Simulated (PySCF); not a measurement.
# Run report: CO (charge +1), single-point calculation

- system: CO, charge +1, multiplicity 2
- method: UHF-CCSD(T), frozen core/def2-QZVPP (PySCF 2.14.0)

The geometry comes from this level: PBE0-D4/def2-TZVPP.

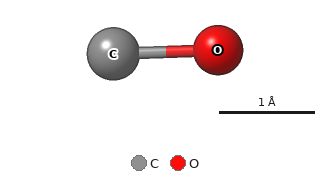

*The input geometry (ball-and-stick view, seen at a tilt).*

Bond lengths as drawn: C–O 1.11 Å.

### Summary

| quantity | value |
| --- | --- |
| outcome | converged |
| total energy | −3066.0112 eV |
| mean-field energy | −3056.2056 eV |
| CCSD correlation | −9.3313 eV |
| (T) correction | −0.4743 eV |
| T1 diagnostic | 0.050 |
| ⟨S²⟩ | 0.950 |
| SCF solution under orbital rotations | stable |
| hardware | 2 threads of Intel Xeon @ 2.70GHz, 189 GiB of memory available, shared host |
| wall time | 2.1 min (CPU time 3.9 min) |
| peak memory | 7.3 GiB |

⟨S²⟩ is 0.95 against 0.75 for a pure state: the solution is spin-contaminated.

### The input
```python
import json, numpy as np
from pyscf import gto, scf, dft, mp, cc, lib
mol = gto.M(atom="""
C      0.000000    -0.000000     0.010835
O     -0.000000     0.000000     1.117037
""", basis='def2-QZVPP', charge=1, spin=1, verbose=3, max_memory=4000)
def mean_field(mol):
    mf = scf.UHF(mol)
    mf.conv_tol = 1e-10; mf.chkfile = None; mf.max_cycle = 100
    return mf
last = {}
def solved(mol):
    mf = mean_field(mol); mf.kernel(last.get('dm'))
    if not mf.converged: mf = mf.newton().run(mf.mo_coeff, mf.mo_occ).undo_soscf()
    for _ in range(2 if mol.verbose or not last else 0):   # follow an internal instability downhill
        mo, _, stable, _ = mf.stability(return_status=True)
        if stable: break
        mf.kernel(mf.make_rdm1(mo, mf.mo_occ))
        if not mf.converged: mf = mf.newton().run(mf.mo_coeff, mf.mo_occ).undo_soscf()
    assert mf.converged
    last['dm'] = mf.make_rdm1()
    return mf
out = {}
def energy(mol, gradient=False):
    mf = out['mf'] = solved(mol)
    c = cc.CCSD(mf, frozen=2).run(conv_tol=1e-8); t = c.ccsd_t()
    out.update(mp2=c.emp2, ccsd=c.e_corr, triples=t, t1=float(np.sqrt(sum((a ** 2).sum() for a in ([c.t1] if c.t1.__class__ is np.ndarray else c.t1)) / (mol.nelectron - 4)) * 2 ** -.5))
    e = c.e_tot + t
    out.update(e=e, ref=mf.e_tot)
    if not gradient: return e
    from pyscf.cc import uccsd_t_lambda as L; from pyscf.grad import uccsd_t as G
    l1, l2 = L.kernel(c, c.ao2mo(), c.t1, c.t2)[1:]
    return e, G.Gradients(c).kernel(c.t1, c.t2, l1, l2)
print('Total energy: %.8f Eh' % energy(mol))
mf = out.pop('mf')
print('MP2 %.8f  CCSD %.8f  (T) %.8f Eh;  T1 diagnostic %.4f' % (out['mp2'], out['ccsd'], out['triples'], out['t1']))
out['s2'] = mf.spin_square()[0]
out['x'] = mol.atom_coords(unit='angstrom').tolist()
json.dump(out, open('result.json', 'w'))
```

Launched with:
```bash
OMP_NUM_THREADS=2 python input.py
```

### What the program printed
```
WARN: HOMO -0.365006785328333 >= LUMO -0.365006785328333
converged SCF energy = -112.313484074046  <S^2> = 0.94972717  2S+1 = 2.1906412
<class 'pyscf.scf.uhf.UHF'> wavefunction is stable in the internal stability analysis
E(UCCSD) = -112.6564017872046  E_corr = -0.34291771315832
UCCSD(T) correction = -0.0174302502171419
Total energy: -112.67383204 Eh
MP2 -0.33147088  CCSD -0.34291771  (T) -0.01743025 Eh;  T1 diagnostic 0.0504
```
